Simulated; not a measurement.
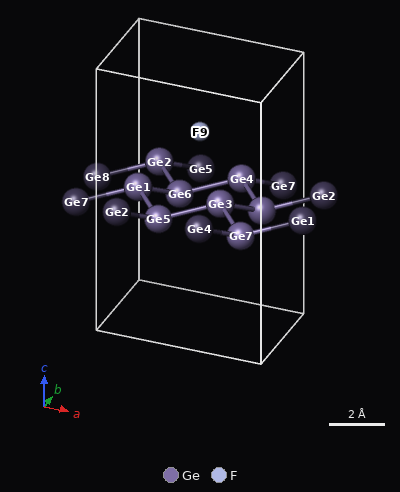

**Figure 1.** The input geometry (ball-and-stick view of the cell of the calculation, with the vacuum cut short, seen slightly off an axis; neighbours outside the cell are drawn fainter; atoms are numbered from 1 in the order of the input). An atom can appear more than once, as a periodic image.

# Single-point calculation of Ge8F (part 1 of 2)

- system: Ge8F (slab, 9 atoms in the cell)
- method: DFT PBE+D3(BJ), scalar-relativistic, plane waves, PAW, PAW set soft_1, spin-polarised

Figures and captions count atoms from 1; the log counts them from 0 in places.

The input:
```yaml
crystal:
  lattice:
    - [8.0453790286, 0.0, 0.0]
    - [-4.0226895143, 6.9675026219, 0.0]
    - [0.0, 0.0, 17.7842610465]
  atoms:
    - { symbol: Ge, position: [0.1666666667, 0.3333333333, 0.2633936285] }
    - { symbol: Ge, position: [0.1666666667, 0.8333333333, 0.2633936285] }
    - { symbol: Ge, position: [0.6666666667, 0.3333333333, 0.2633936285] }
    - { symbol: Ge, position: [0.6666666667, 0.8333333333, 0.2633936285] }
    - { symbol: Ge, position: [0.3333333333, 0.1666666667, 0.224917976] }
    - { symbol: Ge, position: [0.3333333333, 0.6666666667, 0.224917976] }
    - { symbol: Ge, position: [0.8333333333, 0.1666666667, 0.224917976] }
    - { symbol: Ge, position: [0.8333333333, 0.6666666667, 0.224917976] }
    - { symbol: F, position: [0.5, 0.5, 0.3870985153], spin: 1.0 }
basis:
  ecutwfc: 420
kpoints:
  mp_grid: { grid: [6, 6, 1] }
hamiltonian:
  xc: pbe
  pseudopotentials: { kind: paw, paw: { folder: soft_1 } }
  dispersion: d3bj
scf:
  occupations: { method: gaussian, width: 0.1 }
output:
  forces: true
  eigenvalues: true
  populations: true
magnetization:
  spin_polarized: true
efield:
  axis: 3
  dipole_correction: true
  ramp_width: 0.04
```

Machine: 2 threads of Arm Neoverse V1, 24 GiB of memory available, shared host.

Launched with:
```bash
dft run input.yaml --threads 2 --pin off --max-ram 6144MiB --backend cpu --events-out ev --progress --plain --runs-dir out
```

The program's output:
```
Engine: dft, aarch64-unknown-linux-gnu
Pseudopotentials: kind: paw
Pseudopotential: Ge, paw, valence charge 14, recommended cutoff 420 eV (normal), [file]
Pseudopotential: F, paw, valence charge 7, recommended cutoff 420 eV (normal), [file]
Functional definition: PBE
  parameter kappa = 0.804
  parameter beta = 0.06672455060314922
  exchange = pbe_x(kappa = kappa, mu = beta*pi^2/3)
  correlation = pbe_c(beta = beta)
Crystal: 9 atoms, lattice volume = 996.918 Å³
Basis set: ecut = 420 eV, 19589 PW (Γ), exchange–correlation on 108×108×240 points (8 copies of the dense FFT grid, shifted against one another)
Bands: 72, of which v1, the nominal top of the filled ones, is band 60 counted from 1 (59 counted from 0)
Symmetry: 6 space group operations
k-points: 7 of 36 (time reversal used)
Non-local potential: Ge, projectors of the file, l = 0: 2, l = 1: 2, l = 2: 3, l = 3: 1
Non-local potential: F, projectors of the file, l = 0: 2, l = 1: 2, l = 2: 1
PAW form: soft (Blöchl's): semilocal exchange-correlation on the pseudo side does not see the compensation charge
PAW one-centre angular grid: Ge, 590 points (default); XC on 64 Gauss nodes
PAW one-centre angular grid: F, 110 points (default); XC on 64 Gauss nodes
Starting moments: Σ|m| = 1 μB on 1 of 9 sites
Initial wavefunctions: pseudopotential atomic-orbital guess
Functional: x = pbe(κ = 0.804, μ = 0.2195149727645171), c = pbe(β = 0.06672455060314922)
SCF iter   1: F=—  HF=-35166.437222 eV  |F-HF|=—  |Δ(HF+E_count)|=         —  Δρ=2.37e-2 (↑7.01e-3 ↓2.37e-2)  dr2=9.99e0  dr2_m=1.15e0  M=0.010 μB ∫|m|=0.143 μB  β_m=0.30  ethr=3.10e-3  p=-0.000 e·Å  D=-7.76e-7 V/Å  ΔV_dip=0.00 eV  dr2_dipole=5.11e-1  V_vac-E_F(+/−)=6.29/6.29 eV  ⟨swp⟩=7.7  Hψ=3957  notcnv=0  defer=3
efield: sawtooth ramp at fractional position 0.7860 (placed from the atoms, in the widest stretch of the axis that holds none; the zero of the levels goes with the place), width 0.0400; the density the first Hamiltonian is built on has a dipole p = -0.000 e·Å; the dipole correction subtracts the counter field D = -7.76e-7 V/Å, which shifts the + side's vacuum level by +0.00 eV against the − side's; the planar-averaged density in the ramp window peaks in size at 6.4e-7 e/Å³
preconditioner: auto → Resta (q_TF=auto, 1.914 Å⁻¹)  ε∞=1.8  [insulator: Δε(μ)=0.164 eV  Ē_g=8.174 eV  σ=0.100 eV  W_gap=0.61  n_scr=124 (ndim 8)  ℏωp=7.2 eV  f_vac=0.710  D(μ)=1.83/eV (n_scr^D=2)  ε∞_Penn≈1.8  vacuum switching on, ρ_ref=4.8e-3 e/Å³]
spin=Collinear: Resta preconditioning applied to the charge; magnetization (m = ρ↑ − ρ↓) channel mixes plain (no charge-response kernel on spin).
SCF iter   2: F=—  HF=-35163.998781 eV  |F-HF|=—  |Δ(HF+E_count)|=    2.44e0  Δρ=9.27e-3 (↑9.27e-3 ↓7.07e-3)  dr2=1.49e0  dr2_m=2.70e-1  M=0.260 μB ∫|m|=0.383 μB  β_m=0.30  ethr=3.10e-3  p=-0.467 e·Å  D=-8.48e-2 V/Å  ΔV_dip=1.51 eV  dr2_dipole=2.81e-4  V_vac-E_F(+/−)=6.95/5.45 eV  ⟨swp⟩=3.0  Hψ=1623  notcnv=0  defer=66  κ⁻¹=1.0e0(r=1)
preconditioner: auto → LDOS  [metal: Δε(μ)=0.094 eV  Ē_g=7.490 eV  σ=0.100 eV  W_gap=0.48  n_scr=124 (ndim 8)  ℏωp=7.2 eV  f_vac=0.713  D(μ)=3.79/eV (n_scr^D=4)]
spin=Collinear: LDOS preconditioning applied to the charge; magnetization (m = ρ↑ − ρ↓) channel mixes plain (no charge-response kernel on spin).
SCF iter   3: F=—  HF=-35163.796312 eV  |F-HF|=—  |Δ(HF+E_count)|=   2.02e-1  Δρ=6.31e-3 (↑6.31e-3 ↓5.45e-3)  dr2=6.88e-1  dr2_m=1.72e-1  M=0.254 μB ∫|m|=0.352 μB  β_m=0.30  ethr=1.25e-3  p=-0.494 e·Å  D=-8.98e-2 V/Å  ΔV_dip=1.60 eV  dr2_dipole=5.52e-3  V_vac-E_F(+/−)=6.88/5.29 eV  ⟨swp⟩=2.1  Hψ=1266  notcnv=0  defer=68  κ⁻¹=2.1e-2(r=2)
SCF iter   4: F=—  HF=-35163.851654 eV  |F-HF|=—  |Δ(HF+E_count)|=   5.53e-2  Δρ=1.10e-2 (↑4.14e-3 ↓1.10e-2)  dr2=3.56e0  dr2_m=1.17e-1  M=0.896 μB ∫|m|=0.957 μB  β_m=1.00  ethr=5.78e-4  p=-0.641 e·Å  D=-1.16e-1 V/Å  ΔV_dip=2.07 eV  dr2_dipole=1.98e-1  V_vac-E_F(+/−)=6.52/4.46 eV  ⟨swp⟩=2.5  Hψ=1448  notcnv=0  defer=71  κ⁻¹=5.3e-3(r=3)
SCF iter   5: F=—  HF=-35163.601974 eV  |F-HF|=—  |Δ(HF+E_count)|=   2.50e-1  Δρ=5.23e-3 (↑5.23e-3 ↓2.77e-3)  dr2=1.46e-1  dr2_m=1.32e-1  M=0.648 μB ∫|m|=0.726 μB  β_m=0.30  ethr=5.78e-4  p=-0.566 e·Å  D=-1.03e-1 V/Å  ΔV_dip=1.83 eV  dr2_dipole=2.76e-3  V_vac-E_F(+/−)=6.68/4.86 eV  ⟨swp⟩=2.0  Hψ=1199  notcnv=0  defer=71  κ⁻¹=2.3e-4(r=4)
SCF iter   6: F=—  HF=-35163.641734 eV  |F-HF|=—  |Δ(HF+E_count)|=   3.98e-2  Δρ=6.66e-3 (↑3.73e-3 ↓6.66e-3)  dr2=1.59e-1  dr2_m=2.44e-1  M=0.336 μB ∫|m|=0.445 μB  β_m=0.30  ethr=1.23e-4  p=-0.556 e·Å  D=-1.01e-1 V/Å  ΔV_dip=1.80 eV  dr2_dipole=1.24e-2  V_vac-E_F(+/−)=6.73/4.93 eV  ⟨swp⟩=1.9  Hψ=1240  notcnv=0  defer=71  κ⁻¹=2.2e-4(r=5)
SCF iter   7: F=—  HF=-35163.680064 eV  |F-HF|=—  |Δ(HF+E_count)|=   3.83e-2  Δρ=6.08e-3 (↑2.47e-3 ↓6.08e-3)  dr2=2.27e-1  dr2_m=1.65e-1  M=0.270 μB ∫|m|=0.370 μB  β_m=0.30  ethr=1.23e-4  p=-0.572 e·Å  D=-1.04e-1 V/Å  ΔV_dip=1.85 eV  dr2_dipole=1.39e-2  V_vac-E_F(+/−)=6.75/4.90 eV  ⟨swp⟩=1.0  Hψ=997  notcnv=0  defer=73  κ⁻¹=1.1e-5(r=6)
SCF iter   8: F=—  HF=-35163.682507 eV  |F-HF|=—  |Δ(HF+E_count)|=   2.44e-3  Δρ=3.26e-3 (↑1.82e-3 ↓3.26e-3)  dr2=3.65e-2  dr2_m=5.85e-2  M=0.334 μB ∫|m|=0.417 μB  β_m=0.30  ethr=1.23e-4  p=-0.600 e·Å  D=-1.09e-1 V/Å  ΔV_dip=1.94 eV  dr2_dipole=2.65e-3  V_vac-E_F(+/−)=6.77/4.83 eV  ⟨swp⟩=1.5  Hψ=969  notcnv=0  defer=73  κ⁻¹=1.8e-6(r=7)
SCF iter   9: F=—  HF=-35163.687835 eV  |F-HF|=—  |Δ(HF+E_count)|=   5.33e-3  Δρ=2.31e-3 (↑1.40e-3 ↓2.31e-3)  dr2=1.57e-2  dr2_m=3.08e-2  M=0.334 μB ∫|m|=0.409 μB  β_m=0.30  ethr=3.07e-5  p=-0.611 e·Å  D=-1.11e-1 V/Å  ΔV_dip=1.97 eV  dr2_dipole=1.14e-3  V_vac-E_F(+/−)=6.79/4.82 eV  ⟨swp⟩=1.1  Hψ=1052  notcnv=0  defer=73  κ⁻¹=7.3e-7(r=8)
SCF iter  10: F=—  HF=-35163.689887 eV  |F-HF|=—  |Δ(HF+E_count)|=   2.05e-3  Δρ=1.42e-3 (↑1.11e-3 ↓1.42e-3)  dr2=1.94e-3  dr2_m=1.44e-2  M=0.343 μB ∫|m|=0.412 μB  β_m=0.30  ethr=1.32e-5  p=-0.620 e·Å  D=-1.13e-1 V/Å  ΔV_dip=2.00 eV  dr2_dipole=1.53e-4  V_vac-E_F(+/−)=6.81/4.80 eV  ⟨swp⟩=1.5  Hψ=1067  notcnv=0  defer=73  κ⁻¹=7.1e-7(r=8)
SCF iter  11: F=—  HF=-35163.691669 eV  |F-HF|=—  |Δ(HF+E_count)|=   1.78e-3  Δρ=1.28e-3 (↑8.67e-4 ↓1.28e-3)  dr2=3.45e-3  dr2_m=1.05e-2  M=0.324 μB ∫|m|=0.391 μB  β_m=0.30  ethr=1.63e-6  p=-0.621 e·Å  D=-1.13e-1 V/Å  ΔV_dip=2.01 eV  dr2_dipole=2.60e-4  V_vac-E_F(+/−)=6.81/4.81 eV  ⟨swp⟩=2.0  Hψ=1232  notcnv=0  defer=73  κ⁻¹=4.4e-8(r=8)
SCF iter  12: F=—  HF=-35163.692631 eV  |F-HF|=—  |Δ(HF+E_count)|=   9.63e-4  Δρ=8.92e-4 (↑7.15e-4 ↓8.92e-4)  dr2=7.43e-4  dr2_m=5.78e-3  M=0.322 μB ∫|m|=0.385 μB  β_m=1.20  ethr=1.63e-6  p=-0.625 e·Å  D=-1.13e-1 V/Å  ΔV_dip=2.02 eV  dr2_dipole=5.65e-5  V_vac-E_F(+/−)=6.82/4.80 eV  ⟨swp⟩=1.5  Hψ=1069  notcnv=0  defer=73
Mixer restart at iter 12: flushing history
spin-set hold released at iteration 12 (site moments contracting): the magnetisation degrees of freedom join the quasi-Newton model from the next iteration; the mixer history was flushed
SCF iter  13: F=—  HF=-35163.693733 eV  |F-HF|=—  |Δ(HF+E_count)|=   1.10e-3  Δρ=5.54e-4 (↑1.26e-4 ↓5.54e-4)  dr2=5.67e-3  dr2_m=7.91e-4  M=0.278 μB ∫|m|=0.335 μB  β_m=0.39  ethr=6.24e-7  p=-0.626 e·Å  D=-1.14e-1 V/Å  ΔV_dip=2.02 eV  dr2_dipole=3.85e-4  V_vac-E_F(+/−)=6.83/4.81 eV  ⟨swp⟩=2.0  Hψ=1208  notcnv=0  defer=73
density mixer auto → msr1: a metal under ldos (density of states about μ 0.63 of a free-electron gas's, 124 screened modes)
SCF iter  14: F=—  HF=-35163.694274 eV  |F-HF|=—  |Δ(HF+E_count)|=   5.42e-4  Δρ=5.99e-4 (↑9.52e-5 ↓5.99e-4)  dr2=5.96e-3  dr2_m=9.35e-4  M=0.265 μB ∫|m|=0.319 μB  β_m=0.69  ethr=6.24e-7  p=-0.627 e·Å  D=-1.14e-1 V/Å  ΔV_dip=2.02 eV  dr2_dipole=3.98e-4  V_vac-E_F(+/−)=6.83/4.81 eV  ⟨swp⟩=2.0  Hψ=1132  notcnv=0  defer=73
SCF iter  15: F=—  HF=-35163.694280 eV  |F-HF|=—  |Δ(HF+E_count)|=   5.98e-6  Δρ=6.13e-4 (↑1.24e-4 ↓6.13e-4)  dr2=4.59e-3  dr2_m=1.14e-3  M=0.243 μB ∫|m|=0.291 μB  β_m=0.73  ethr=6.24e-7  p=-0.630 e·Å  D=-1.14e-1 V/Å  ΔV_dip=2.03 eV  dr2_dipole=2.89e-4  V_vac-E_F(+/−)=6.84/4.81 eV  ⟨swp⟩=2.0  Hψ=1209  notcnv=0  defer=73
SCF iter  16: F=—  HF=-35163.695005 eV  |F-HF|=—  |Δ(HF+E_count)|=   7.24e-4  Δρ=5.87e-5 (↑2.92e-5 ↓5.87e-5)  dr2=4.15e-5  dr2_m=8.89e-6  M=0.216 μB ∫|m|=0.252 μB  β_m=0.81  ethr=6.24e-7  p=-0.637 e·Å  D=-1.16e-1 V/Å  ΔV_dip=2.06 eV  dr2_dipole=7.94e-9  V_vac-E_F(+/−)=6.85/4.79 eV  ⟨swp⟩=2.5  Hψ=1265  notcnv=0  defer=73
SCF iter  17: F=—  HF=-35163.695113 eV  |F-HF|=—  |Δ(HF+E_count)|=   1.08e-4  Δρ=1.45e-5 (↑1.12e-5 ↓1.45e-5)  dr2=9.80e-6  dr2_m=7.99e-7  M=0.213 μB ∫|m|=0.250 μB  β_m=0.72  ethr=3.49e-8  p=-0.637 e·Å  D=-1.16e-1 V/Å  ΔV_dip=2.06 eV  dr2_dipole=1.79e-8  V_vac-E_F(+/−)=6.85/4.79 eV  ⟨swp⟩=2.0  Hψ=1742  notcnv=0  defer=72
SCF iter  18: F=—  HF=-35163.695115 eV  |F-HF|=—  |Δ(HF+E_count)|=   2.36e-6  Δρ=6.58e-6 (↑4.94e-6 ↓6.58e-6)  dr2=2.58e-7  dr2_m=2.69e-7  M=0.213 μB ∫|m|=0.249 μB  β_m=0.79  ethr=8.24e-9  p=-0.637 e·Å  D=-1.16e-1 V/Å  ΔV_dip=2.06 eV  dr2_dipole=4.87e-9  V_vac-E_F(+/−)=6.85/4.79 eV  ⟨swp⟩=2.0  Hψ=1645  notcnv=0  defer=72
SCF iter  19: F=—  HF=-35163.695118 eV  |F-HF|=—  |Δ(HF+E_count)|=   3.15e-6  Δρ=2.00e-6 (↑1.61e-6 ↓2.00e-6)  dr2=2.28e-8  dr2_m=2.47e-8  M=0.213 μB ∫|m|=0.249 μB  β_m=0.79  ethr=8.40e-11  p=-0.637 e·Å  D=-1.16e-1 V/Å  ΔV_dip=2.06 eV  dr2_dipole=8.64e-10  V_vac-E_F(+/−)=6.85/4.79 eV  ⟨swp⟩=16.5  Hψ=4958  notcnv=0
SCF iter  20: F=—  HF=-35163.695119 eV  |F-HF|=—  |Δ(HF+E_count)|=   5.25e-7  Δρ=5.00e-7 (↑4.32e-7 ↓5.00e-7)  dr2=1.67e-9  dr2_m=1.66e-9  M=0.213 μB ∫|m|=0.249 μB  β_m=0.76  ethr=1.92e-11  p=-0.637 e·Å  D=-1.16e-1 V/Å  ΔV_dip=2.06 eV  dr2_dipole=9.14e-12  V_vac-E_F(+/−)=6.85/4.79 eV  ⟨swp⟩=7.4  Hψ=3278  notcnv=0
SCF iter  21: F=—  HF=-35163.695119 eV  |F-HF|=—  |Δ(HF+E_count)|=   7.87e-9  Δρ=1.73e-7 (↑1.64e-7 ↓1.73e-7)  dr2=1.91e-10  dr2_m=2.31e-10  M=0.213 μB ∫|m|=0.249 μB  β_m=0.74  ethr=1.41e-12  p=-0.637 e·Å  D=-1.16e-1 V/Å  ΔV_dip=2.06 eV  dr2_dipole=1.28e-13  V_vac-E_F(+/−)=6.85/4.79 eV  ⟨swp⟩=4.0  Hψ=2443  notcnv=0
SCF iter  22: F=-35163.695119 eV  HF=-35163.695119 eV  |F-HF|=6.18e-10  |Δ(HF+E_count)|=   4.84e-9  Δρ=7.69e-8 (↑7.66e-8 ↓7.69e-8)  dr2=6.59e-12  dr2_m=5.26e-11  M=0.213 μB ∫|m|=0.249 μB  ethr=1.00e-12  p=-0.637 e·Å  D=-1.16e-1 V/Å  ΔV_dip=2.06 eV  dr2_dipole=1.89e-13  V_vac-E_F(+/−)=6.85/4.79 eV  ⟨swp⟩=4.2  Hψ=2149  notcnv=0
SCF 1 converged in 22 iterations: F = -35163.695119 eV  dr2 = 6.59e-12
  greatest PAW one-centre occupation: 0.998 electrons in one spin orbital (limit 2), on the Ge atom at site 0 (counted from 0), in its partial waves of l = 2
```
